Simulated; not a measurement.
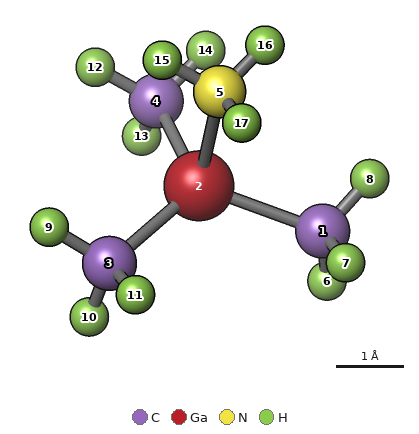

Fig. 1: The starting structure (ball-and-stick view, seen at a tilt; atoms are numbered from 1 in the order of the input). Sticks mark near contacts.

Geometry relaxation, with input and output: C3H12GaN

System: C3H12GaN, SMILES C[Ga-](C)(C)[NH3+].
Method: HF/3-21G, RHF.

The geometry comes from this level: PBE0-D4/def2-TZVP. Figures and captions count atoms from 1; the log counts them from 0 in places.

## Input
```yaml
crystal:
  periodic: [false, false, false]
  atoms:
    - {symbol: C, position_ang: [-0.724690, 0.767350, -1.780960]}
    - {symbol: Ga, position_ang: [0.155500, -0.156590, -0.247090]}
    - {symbol: C, position_ang: [2.027140, 0.365110, 0.206730]}
    - {symbol: C, position_ang: [-0.422310, -2.018890, 0.176160]}
    - {symbol: N, position_ang: [-0.870130, 0.876400, 1.382070]}
    - {symbol: H, position_ang: [-0.337770, 0.382760, -2.729300]}
    - {symbol: H, position_ang: [-0.538820, 1.845740, -1.776900]}
    - {symbol: H, position_ang: [-1.807520, 0.609810, -1.793330]}
    - {symbol: H, position_ang: [2.328700, 0.007070, 1.195860]}
    - {symbol: H, position_ang: [2.727720, -0.067300, -0.513810]}
    - {symbol: H, position_ang: [2.173270, 1.449260, 0.179340]}
    - {symbol: H, position_ang: [-0.082930, -2.343380, 1.164610]}
    - {symbol: H, position_ang: [-0.002060, -2.721570, -0.549520]}
    - {symbol: H, position_ang: [-1.509750, -2.134500, 0.136040]}
    - {symbol: H, position_ang: [-0.554260, 0.531670, 2.281190]}
    - {symbol: H, position_ang: [-1.871800, 0.734050, 1.323650]}
    - {symbol: H, position_ang: [-0.690280, 1.873060, 1.345280]}
basis:
  gaussian: {orbitals: 3-21G.json}
hamiltonian: {xc: hf}
output: {orbitals: {seedname: orbitals}}
relax: {f_tol: 0.002}
total_charge: 0
```

Run on 1 thread of Intel Xeon (Granite Rapids), 32 GiB of memory available, shared host.

Launched with:
```bash
dft run in.yaml --threads 1 --pin off --max-ram 3480MiB --events-out events.jsonl --progress --plain --runs-dir runs
```

## Log
```
The last accepted step is kept in runs//last_step.txt (removed where the run ends without a failure and the disk answers)
Functional definition: HF
  name "HF"
  exchange = exact_x
  correlation = 0
1031 factors; integrals over basis functions are off by at most 5.4e-4 eV
mean field evaluation 1: about -56814.0597 eV, gradient 3.7e1 eV
mean field evaluation 2: about -56814.0610 eV, gradient 3.7e1 eV
mean field evaluation 4: about -56817.4507 eV, gradient 2.4e0 eV
mean field evaluation 8: about -56817.4706 eV, gradient 2.5e-2 eV
mean field -56817.47056573 eV, -2088.0035310257 hartree, gradient 2.4e-5 eV, S^2 0.000000; 0 other end points of the search recorded, 0 dependent functions left out
the calculation of the forces begins
reference -56817.47056573 eV, -2088.0035310257 hartree; 34, 34 occupied and 49, 49 virtual orbitals, 1031 factors
relax step   1: F+E_penalty+E_count = -56817.47056573 eV  Δ(F+E_penalty+E_count) = +0.000e0 eV  max|allowed force component| = 6.417e-1 eV/Å  Δτ_max = 0.0000 Å  (23 SCF iters, accepted)
these checks for a lower state are left out or cut short: starts, cluster_reference, orbital_swaps, neighbouring_geometries, increment
1031 factors; integrals over basis functions are off by at most 5.4e-4 eV
mean field -56817.50966288 eV, -2088.0049678196 hartree, gradient 3.6e-5 eV, S^2 0.000000; 0 other end points of the search recorded, 0 dependent functions left out
the calculation of the forces begins
reference -56817.50966288 eV, -2088.0049678196 hartree; 34, 34 occupied and 49, 49 virtual orbitals, 1031 factors
relax step   2: F+E_penalty+E_count = -56817.50966288 eV  Δ(F+E_penalty+E_count) = -3.910e-2 eV  max|allowed force component| = 1.011e-1 eV/Å  Δτ_max = 0.0609 Å  (20 SCF iters, accepted)
these checks for a lower state are left out or cut short: starts, cluster_reference, orbital_swaps, neighbouring_geometries, increment
1031 factors; integrals over basis functions are off by at most 5.4e-4 eV
mean field evaluation 16: about -56817.5001 eV, gradient 3.2e0 eV
mean field -56817.51682073 eV, -2088.0052308656 hartree, gradient 3.7e-5 eV, S^2 0.000000; 0 other end points of the search recorded, 0 dependent functions left out
the calculation of the forces begins
reference -56817.51682073 eV, -2088.0052308656 hartree; 34, 34 occupied and 49, 49 virtual orbitals, 1031 factors
relax step   3: F+E_penalty+E_count = -56817.51682073 eV  Δ(F+E_penalty+E_count) = -7.158e-3 eV  max|allowed force component| = 9.370e-2 eV/Å  Δτ_max = 0.0511 Å  (21 SCF iters, accepted)
these checks for a lower state are left out or cut short: starts, cluster_reference, orbital_swaps, neighbouring_geometries, increment
1031 factors; integrals over basis functions are off by at most 5.4e-4 eV
mean field -56817.51970831 eV, -2088.0053369824 hartree, gradient 3.7e-5 eV, S^2 0.000000; 0 other end points of the search recorded, 0 dependent functions left out
the calculation of the forces begins
reference -56817.51970831 eV, -2088.0053369824 hartree; 34, 34 occupied and 49, 49 virtual orbitals, 1031 factors
relax step   4: F+E_penalty+E_count = -56817.51970831 eV  Δ(F+E_penalty+E_count) = -2.888e-3 eV  max|allowed force component| = 7.899e-3 eV/Å  Δτ_max = 0.0226 Å  (21 SCF iters, accepted)
these checks for a lower state are left out or cut short: starts, cluster_reference, orbital_swaps, neighbouring_geometries, increment
1031 factors; integrals over basis functions are off by at most 5.4e-4 eV
mean field -56817.51977292 eV, -2088.0053393568 hartree, gradient 3.7e-5 eV, S^2 0.000000; 0 other end points of the search recorded, 0 dependent functions left out
the calculation of the forces begins
reference -56817.51977292 eV, -2088.0053393568 hartree; 34, 34 occupied and 49, 49 virtual orbitals, 1031 factors
relax step   5: F+E_penalty+E_count = -56817.51977292 eV  Δ(F+E_penalty+E_count) = -6.461e-5 eV  max|allowed force component| = 3.811e-3 eV/Å  Δτ_max = 0.0040 Å  (22 SCF iters, accepted)
these checks for a lower state are left out or cut short: starts, cluster_reference, orbital_swaps, neighbouring_geometries, increment
1031 factors; integrals over basis functions are off by at most 5.4e-4 eV
mean field evaluation 32: about -56817.5187 eV, gradient 8.3e-5 eV
mean field -56817.51978874 eV, -2088.0053399380 hartree, gradient 3.7e-5 eV, S^2 0.000000; 0 other end points of the search recorded, 0 dependent functions left out
the calculation of the forces begins
reference -56817.51978874 eV, -2088.0053399380 hartree; 34, 34 occupied and 49, 49 virtual orbitals, 1031 factors
relax step   6: F+E_penalty+E_count = -56817.51978874 eV  Δ(F+E_penalty+E_count) = -1.582e-5 eV  max|allowed force component| = 6.114e-3 eV/Å  Δτ_max = 0.0030 Å  (22 SCF iters, accepted)
these checks for a lower state are left out or cut short: starts, cluster_reference, orbital_swaps, neighbouring_geometries, increment
1031 factors; integrals over basis functions are off by at most 5.4e-4 eV
mean field -56817.51979100 eV, -2088.0053400209 hartree, gradient 3.7e-5 eV, S^2 0.000000; 0 other end points of the search recorded, 0 dependent functions left out
the calculation of the forces begins
reference -56817.51979100 eV, -2088.0053400209 hartree; 34, 34 occupied and 49, 49 virtual orbitals, 1031 factors
relax step   7: F+E_penalty+E_count = -56817.51979100 eV  Δ(F+E_penalty+E_count) = -2.256e-6 eV  max|allowed force component| = 5.833e-4 eV/Å  Δτ_max = 0.0006 Å  (22 SCF iters, accepted)
```

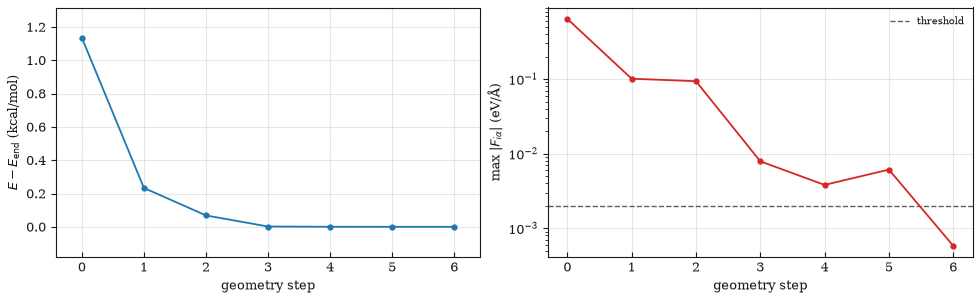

Fig. 2: Progress of the relaxation, step by step (the first geometry is step 0 here and step 1 in the log).

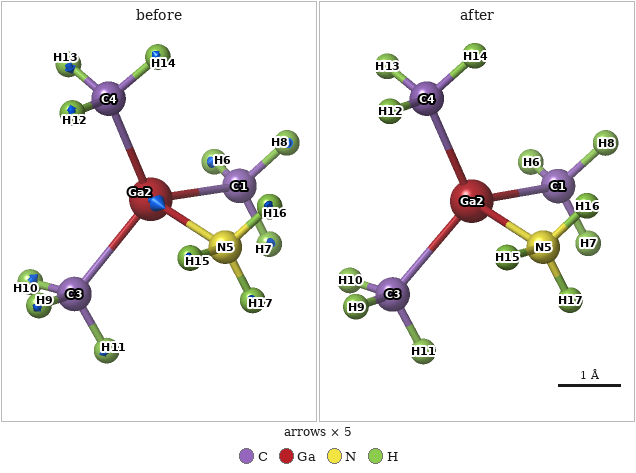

Fig. 3: Before (left) and after (right) the relaxation, at one scale (ball-and-stick view, seen at a tilt). The blue arrows give the displacements, magnified 5 times. The energy falls by 1.14 kcal/mol in 6 geometry steps. Largest force component: 0.64 eV/Å at the start, 0.00058 eV/Å at the end. Ga2 moves most after the best rigid fit: 0.086 Å. By element the largest moves are Ga 0.086 Å, H 0.036 Å, C 0.012 Å. N stays in place. Distances before and after: Ga2–N5 2.185 → 2.098 Å, C1–Ga2 1.995 → 2.013 Å, C1–H6 1.094 → 1.088 Å. Among the angles that change: C1–Ga2–N5 98.5° → 100.6°. (Atoms are counted from 1 in the order of the input.)

```
1031 factors; integrals over basis functions are off by at most 5.4e-4 eV
mean field -56817.51979099 eV, -2088.0053400209 hartree, gradient 3.7e-5 eV, S^2 0.000000; 1 other end points of the search recorded, 0 dependent functions left out
the calculation of the forces begins
reference -56817.51979099 eV, -2088.0053400209 hartree; 34, 34 occupied and 49, 49 virtual orbitals, 1031 factors
Total energy: -56817.51979099 eV, -2088.0053400209 hartree
Atom 0 at    -0.731980     0.774843    -1.776543 Å, force    -0.000008     0.000008    -0.000120 eV/Å
Atom 1 at     0.115004    -0.115831    -0.182656 Å, force    -0.000300     0.000233     0.000437 eV/Å
Atom 2 at     2.026712     0.371568     0.216060 Å, force     0.000104    -0.000026    -0.000004 eV/Å
Atom 3 at    -0.429050    -2.018359     0.185517 Å, force     0.000016    -0.000102    -0.000030 eV/Å
Atom 4 at    -0.870114     0.876425     1.382014 Å, force    -0.000043     0.000083     0.000107 eV/Å
Atom 5 at    -0.323264     0.367930    -2.699628 Å, force     0.000105    -0.000091    -0.000122 eV/Å
Atom 6 at    -0.551676     1.849162    -1.801713 Å, force     0.000044    -0.000011     0.000080 eV/Å
Atom 7 at    -1.810133     0.622692    -1.818274 Å, force     0.000014    -0.000034     0.000099 eV/Å
Atom 8 at     2.355705     0.015174     1.191791 Å, force    -0.000119    -0.000016     0.000013 eV/Å
Atom 9 at     2.692920    -0.074397    -0.520144 Å, force     0.000054    -0.000073    -0.000165 eV/Å
Atom 10 at     2.200771     1.446745     0.184410 Å, force    -0.000075     0.000007    -0.000013 eV/Å
Atom 11 at    -0.092670    -2.369565     1.160610 Å, force     0.000022     0.000085     0.000011 eV/Å
Atom 12 at     0.006666    -2.687052    -0.554560 Å, force     0.000097    -0.000088    -0.000141 eV/Å
Atom 13 at    -1.508170    -2.162345     0.140005 Å, force     0.000006     0.000114    -0.000012 eV/Å
Atom 14 at    -0.539389     0.517231     2.265928 Å, force    -0.000282     0.000319    -0.000468 eV/Å
Atom 15 at    -1.864592     0.719978     1.303004 Å, force     0.000583     0.000159     0.000168 eV/Å
Atom 16 at    -0.676730     1.865850     1.324198 Å, force    -0.000219    -0.000567     0.000161 eV/Å
Dipole moment:    -0.534115     0.537995     0.848346 e Å
```

## Trajectory as extended XYZ (Å, eV, eV/Å), 7 frames, from step=1 to step=7
```
17
Properties=species:S:1:pos:R:3:forces:R:3 step=1 energy=-56817.47057
C    -0.7247    0.7673   -1.7810   -0.0550   0.0612  -0.3569
Ga    0.1555   -0.1566   -0.2471   -0.4040   0.4070   0.6417
C     2.0271    0.3651    0.2067    0.3623  -0.0001  -0.0554
C    -0.4223   -2.0189    0.1762   -0.0094  -0.3615  -0.0603
N    -0.8701    0.8764    1.3821   -0.1092   0.1102   0.1742
H    -0.3378    0.3828   -2.7293   -0.1084   0.1097   0.1248
H    -0.5388    1.8457   -1.7769   -0.0698  -0.1816  -0.0210
H    -1.8075    0.6098   -1.7933    0.1836   0.0653  -0.0177
H     2.3287    0.0071    1.1959   -0.0254   0.0955  -0.1691
H     2.7277   -0.0673   -0.5138   -0.0639   0.1037   0.1566
H     2.1733    1.4493    0.1793    0.0057  -0.1926   0.0341
H    -0.0829   -2.3434    1.1646   -0.0930   0.0302  -0.1697
H    -0.0021   -2.7216   -0.5495   -0.1034   0.0648   0.1567
H    -1.5097   -2.1345    0.1360    0.1922  -0.0115   0.0360
H    -0.5543    0.5317    2.2812    0.0802  -0.0797  -0.1828
H    -1.8718    0.7340    1.3236    0.1321  -0.0877  -0.1451
H    -0.6903    1.8731    1.3453    0.0855  -0.1328  -0.1460
17
Properties=species:S:1:pos:R:3:forces:R:3 step=2 energy=-56817.50966
C    -0.7249    0.7676   -1.7847   -0.0688   0.0716  -0.0717
Ga    0.1269   -0.1278   -0.2016   -0.0566   0.0568   0.0899
C     2.0308    0.3648    0.2057    0.1011   0.0466   0.0511
C    -0.4221   -2.0226    0.1751   -0.0501  -0.1005   0.0490
N    -0.8787    0.8850    1.3956    0.0397  -0.0397  -0.0629
H    -0.3352    0.3802   -2.7262    0.0152  -0.0168   0.0931
H    -0.5459    1.8430   -1.7943   -0.0115  -0.0103  -0.0071
H    -1.8044    0.6169   -1.8106    0.0108   0.0112  -0.0067
H     2.3455    0.0121    1.1882    0.0053   0.0121  -0.0108
H     2.7237   -0.0687   -0.5156   -0.0949  -0.0006   0.0136
H     2.1911    1.4429    0.1800    0.0079  -0.0131   0.0071
H    -0.0885   -2.3598    1.1568   -0.0121  -0.0047  -0.0110
H    -0.0004   -2.7175   -0.5511    0.0031   0.0946   0.0149
H    -1.5039   -2.1525    0.1365    0.0129  -0.0085   0.0071
H    -0.5507    0.5280    2.2836    0.0006   0.0011  -0.0936
H    -1.8758    0.7314    1.3205    0.0877  -0.0123  -0.0303
H    -0.6875    1.8771    1.3421    0.0096  -0.0876  -0.0317
17
Properties=species:S:1:pos:R:3:forces:R:3 step=3 energy=-56817.51682
C    -0.7370    0.7799   -1.7725    0.0163  -0.0164  -0.0305
Ga    0.1161   -0.1169   -0.1844    0.0354  -0.0356  -0.0561
C     2.0254    0.3761    0.2227    0.0206  -0.0173  -0.0273
C    -0.4335   -2.0170    0.1921    0.0168  -0.0207  -0.0275
N    -0.8587    0.8649    1.3639   -0.0591   0.0595   0.0937
H    -0.3322    0.3769   -2.6985    0.0037  -0.0035  -0.0188
H    -0.5583    1.8542   -1.7963    0.0183   0.0138   0.0124
H    -1.8152    0.6296   -1.8126   -0.0144  -0.0181   0.0119
H     2.3531    0.0221    1.1994   -0.0104  -0.0186   0.0148
H     2.6963   -0.0675   -0.5100    0.0158  -0.0053  -0.0100
H     2.1987    1.4512    0.1927   -0.0143   0.0187  -0.0112
H    -0.0990   -2.3671    1.1678    0.0187   0.0096   0.0153
H    -0.0008   -2.6903   -0.5450    0.0050  -0.0158  -0.0102
H    -1.5126   -2.1602    0.1488   -0.0180   0.0150  -0.0112
H    -0.5261    0.5032    2.2464   -0.0258   0.0268  -0.0004
H    -1.8529    0.7069    1.2819    0.0132   0.0208   0.0279
H    -0.6631    1.8540    1.3036   -0.0218  -0.0129   0.0272
17
Properties=species:S:1:pos:R:3:forces:R:3 step=4 energy=-56817.51971
C    -0.7326    0.7754   -1.7770   -0.0064   0.0066  -0.0051
Ga    0.1170   -0.1179   -0.1859    0.0014  -0.0014  -0.0022
C     2.0274    0.3720    0.2165    0.0079   0.0045   0.0053
C    -0.4294   -2.0190    0.1859   -0.0048  -0.0078   0.0051
N    -0.8680    0.8743    1.3787   -0.0010   0.0011   0.0016
H    -0.3279    0.3725   -2.7035    0.0043  -0.0045   0.0038
H    -0.5527    1.8500   -1.7989    0.0018  -0.0015   0.0007
H    -1.8110    0.6239   -1.8153    0.0014  -0.0018   0.0007
H     2.3533    0.0170    1.1939   -0.0014  -0.0014  -0.0014
H     2.6988   -0.0716   -0.5163   -0.0057  -0.0030  -0.0034
H     2.1987    1.4478    0.1861   -0.0014  -0.0009  -0.0016
H    -0.0938   -2.3674    1.1624    0.0015   0.0014  -0.0013
H     0.0033   -2.6928   -0.5512    0.0032   0.0056  -0.0033
H    -1.5091   -2.1602    0.1422    0.0011   0.0014  -0.0016
H    -0.5372    0.5145    2.2625   -0.0037   0.0039  -0.0031
H    -1.8625    0.7178    1.2992    0.0048   0.0026   0.0030
H    -0.6741    1.8637    1.3208   -0.0028  -0.0047   0.0028
17
Properties=species:S:1:pos:R:3:forces:R:3 step=5 energy=-56817.51977
C    -0.7322    0.7751   -1.7769   -0.0031   0.0032   0.0012
Ga    0.1160   -0.1169   -0.1843   -0.0003   0.0003   0.0004
C     2.0271    0.3717    0.2162    0.0004   0.0027   0.0038
C    -0.4292   -2.0188    0.1856   -0.0028  -0.0003   0.0038
N    -0.8693    0.8755    1.3807    0.0022  -0.0021  -0.0034
H    -0.3255    0.3700   -2.7015    0.0020  -0.0021   0.0005
H    -0.5521    1.8495   -1.8003    0.0003  -0.0015  -0.0004
H    -1.8106    0.6232   -1.8168    0.0015  -0.0003  -0.0004
H     2.3545    0.0161    1.1928   -0.0001  -0.0001  -0.0016
H     2.6958   -0.0732   -0.5183   -0.0014  -0.0016  -0.0021
H     2.1997    1.4472    0.1850    0.0000  -0.0015  -0.0006
H    -0.0931   -2.3685    1.1614    0.0001   0.0002  -0.0016
H     0.0051   -2.6898   -0.5531    0.0017   0.0014  -0.0020
H    -1.5086   -2.1613    0.1410    0.0015  -0.0001  -0.0006
H    -0.5386    0.5160    2.2644   -0.0007   0.0007   0.0009
H    -1.8637    0.7192    1.3013   -0.0005   0.0007   0.0011
H    -0.6755    1.8649    1.3228   -0.0007   0.0005   0.0011
17
Properties=species:S:1:pos:R:3:forces:R:3 step=6 energy=-56817.51979
C    -0.7320    0.7749   -1.7766    0.0002  -0.0002   0.0006
Ga    0.1151   -0.1159   -0.1828    0.0014  -0.0014  -0.0022
C     2.0268    0.3716    0.2161   -0.0006   0.0000   0.0000
C    -0.4290   -2.0184    0.1855    0.0001   0.0007   0.0001
N    -0.8698    0.8761    1.3816   -0.0039   0.0038   0.0061
H    -0.3236    0.3682   -2.7000    0.0002  -0.0002   0.0004
H    -0.5517    1.8492   -1.8014    0.0000   0.0007  -0.0005
H    -1.8102    0.6228   -1.8179   -0.0007   0.0000  -0.0005
H     2.3553    0.0154    1.1920    0.0007  -0.0002   0.0005
H     2.6934   -0.0743   -0.5198   -0.0004  -0.0001  -0.0001
H     2.2005    1.4468    0.1843    0.0006   0.0006  -0.0001
H    -0.0927   -2.3693    1.1607    0.0002  -0.0007   0.0005
H     0.0064   -2.6875   -0.5544    0.0002   0.0005  -0.0001
H    -1.5082   -2.1620    0.1402   -0.0007  -0.0006  -0.0001
H    -0.5394    0.5171    2.2657    0.0009  -0.0009  -0.0016
H    -1.8644    0.7199    1.3028    0.0010  -0.0009  -0.0014
H    -0.6766    1.8656    1.3241    0.0009  -0.0010  -0.0015
17
Properties=species:S:1:pos:R:3:forces:R:3 step=7 energy=-56817.51979
C    -0.7320    0.7748   -1.7765    0.0000   0.0000  -0.0001
Ga    0.1150   -0.1158   -0.1827   -0.0003   0.0002   0.0004
C     2.0267    0.3716    0.2161    0.0001   0.0000   0.0000
C    -0.4290   -2.0184    0.1855    0.0000  -0.0001   0.0000
N    -0.8701    0.8764    1.3820    0.0000   0.0001   0.0001
H    -0.3233    0.3679   -2.6996    0.0001  -0.0001  -0.0001
H    -0.5517    1.8492   -1.8017    0.0000   0.0000   0.0001
H    -1.8101    0.6227   -1.8183    0.0000   0.0000   0.0001
H     2.3557    0.0152    1.1918   -0.0001   0.0000   0.0000
H     2.6929   -0.0744   -0.5201    0.0001  -0.0001  -0.0002
H     2.2008    1.4467    0.1844   -0.0001   0.0000   0.0000
H    -0.0927   -2.3696    1.1606    0.0000   0.0001   0.0000
H     0.0067   -2.6871   -0.5546    0.0001  -0.0001  -0.0001
H    -1.5082   -2.1623    0.1400    0.0000   0.0001   0.0000
H    -0.5394    0.5172    2.2659   -0.0003   0.0003  -0.0005
H    -1.8646    0.7200    1.3030    0.0006   0.0002   0.0002
H    -0.6767    1.8659    1.3242   -0.0002  -0.0006   0.0002
```

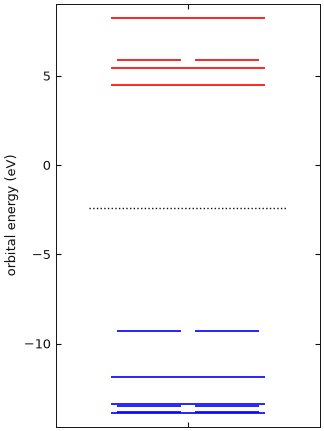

Fig. 4: Orbital energies near the frontier; the dotted line parts filled from empty levels, and levels within 0.02 eV of each other stand side by side. Highest filled −9.32 eV, lowest empty 4.47 eV, 13.79 eV apart.

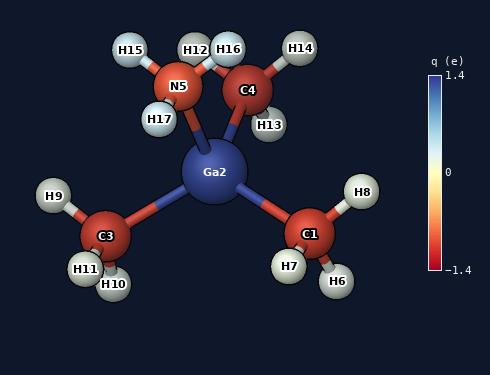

Fig. 5: Mulliken charges, as the colour of each atom (ball-and-stick view, seen at a tilt; atoms are numbered from 1 in the order of the input). By element: C −1.02, Ga +1.30, N −0.94 and H +0.17 to +0.38 e.

## Results in brief

| quantity | value |
| --- | --- |
| outcome | converged |
| total energy | −2088.005340 hartree |
| basis functions | 83 |
| largest force | 0.001 eV/Å |
| SCF solution under orbital rotations | stable |
| HOMO | −9.32 eV |
| LUMO | 4.47 eV |
| dipole moment | 5.46 D |
| wall time | 11 s |
| peak memory | 0.2 GiB |
